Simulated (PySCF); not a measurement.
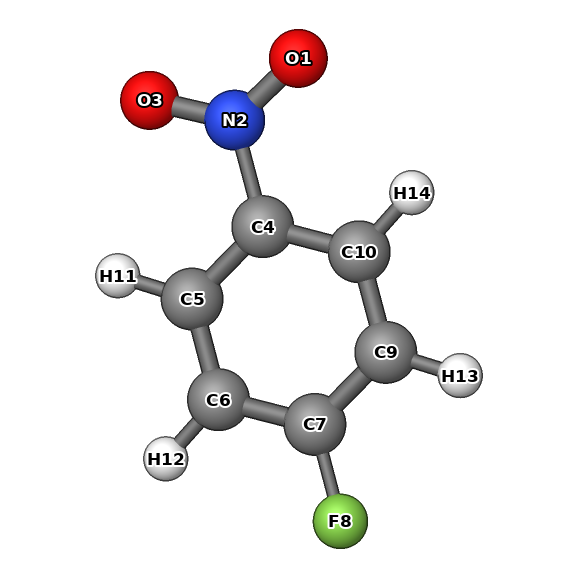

The thickness of each stick grows with its Mayer bond order. The geometry was computed by an optimisation with PBE0-D3(BJ)/def2-TZVP. No frequency run is at hand to confirm it as a minimum. Level of theory: PBE0/pcSseg-2 (PySCF 2.14.0).

Which bond has the highest Mayer bond order?

O1–N2 and N2–O3, 1.56, at a length of 1.212 Å.

Which bond has the lowest Mayer bond order?

C7–F8, 0.84, at 1.331 Å.

List the Mayer bond orders of O1–N2, N2–C4, C4–C5, C7–F8, C6–C7, C5–C6, C6–H12, C5–H11 (one bond of each equivalent set).

| bond | Mayer order | length (Å) |
| --- | --- | --- |
| O1–N2 | 1.56 | 1.212 |
| N2–C4 | 0.99 | 1.463 |
| C4–C5 | 1.41 | 1.385 |
| C7–F8 | 0.84 | 1.331 |
| C6–C7 | 1.47 | 1.384 |
| C5–C6 | 1.34 | 1.382 |
| C6–H12 | 1.02 | 1.082 |
| C5–H11 | 1.00 | 1.081 |

Time and hardware: the PBE0/pcSseg-2 NMR shielding run behind this (14 atoms in its input) needed 36 s of wall time on 2 threads of AMD EPYC 9R45, with a peak memory of 2.8 GiB. The host was shared with other jobs, which can slow a run.
